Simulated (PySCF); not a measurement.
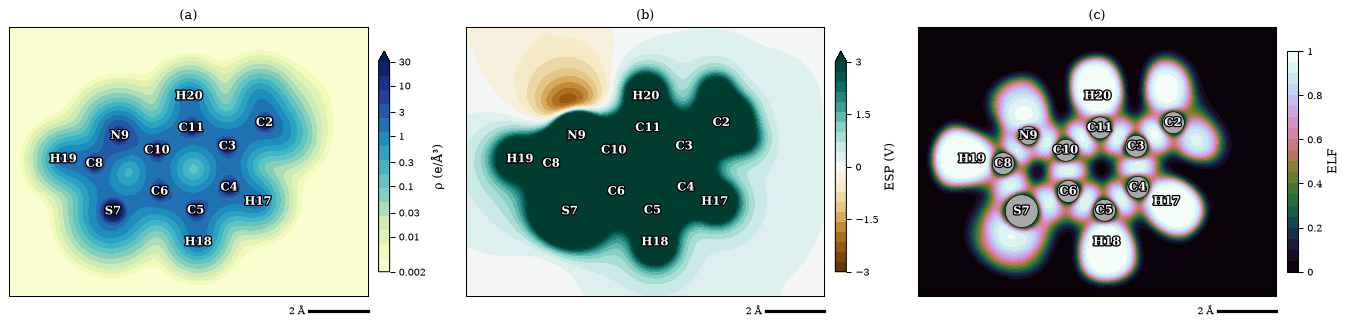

*C9H9NS (SMILES CCc1ccc2scnc2c1). (a) electron density; (b) electrostatic potential; (c) electron localisation function on the plane of atoms C6, C5 and H18. Grey discs cover the atomic cores in the ELF map.*

Geometry: PBE0-D3(BJ)/def2-SVP.

Level of theory: CAM-B3LYP/def2-SVPD, SCF density, gas phase (PySCF).

Input file:

```
{"job": {"kind": "uv", "xc": "CAM-B3LYP", "basis": "def2-SVPD", "ip": false}, "charge": 0, "multiplicity": 1}
C     -2.839427     0.603119    -0.537090
C     -2.071473    -0.061812     0.602252
C     -0.622599    -0.297196     0.264900
C     -0.247625    -1.446437    -0.463900
C      1.065802    -1.685662    -0.840819
C      2.033737    -0.746118    -0.479018
S      3.742743    -0.741732    -0.782541
C      3.841861     0.780850     0.071724
N      2.741683     1.253297     0.544041
C      1.687790     0.415592     0.250888
C      0.351977     0.629764     0.617307
H     -2.814028    -0.016399    -1.447030
H     -3.893944     0.765407    -0.266057
H     -2.398304     1.579020    -0.791634
H     -2.137050     0.563305     1.506904
H     -2.547022    -1.024048     0.854315
H     -1.018058    -2.173939    -0.734516
H      1.331397    -2.585463    -1.399093
H      4.812210     1.273802     0.177800
H      0.100928     1.529932     1.183001
```

Run with:

```sh
OMP_NUM_THREADS=2 python probes_run.py task.json out
```

Q: What does the map show?

A: The plane passes through C, S, N and H nuclei. C–N (1.29 Å): the density is about 2.7 e/Å³ at the midpoint; the ELF peaks at about 0.90 between the atoms: localised, covalent bonding. C–C (1.39 Å): ρ is about 2.1 e/Å³ halfway; the ELF peaks at about 0.95 between the atoms; a covalent bond. C–S (1.74 Å): the density is about 1.4 e/Å³ at the midpoint; the ELF peaks at about 0.95 between the atoms; localised, covalent bonding. C–H (1.09 Å): ρ at the midpoint is about 2 e/Å³; the ELF climbs to about 1 towards the hydrogen, as it does in any bond to H (a covalent bond by its length). C–N (1.38 Å): ρ at the midpoint is about 2.3 e/Å³; the ELF peaks at about 0.95 between the atoms, as expected for a covalent bond. The ELF also peaks beside S7 and N9, away from the bonds: lone-pair regions. Outside the dense part of the molecule the potential is most negative (−2.3 V) near N9.

Run time: the TDDFT CAM-B3LYP/def2-SVPD run behind this (20 atoms in its input) took 71 s of wall time on 2 threads of AMD EPYC 9R45, with a peak memory of 2 GiB. The host was shared, so the time is rough.
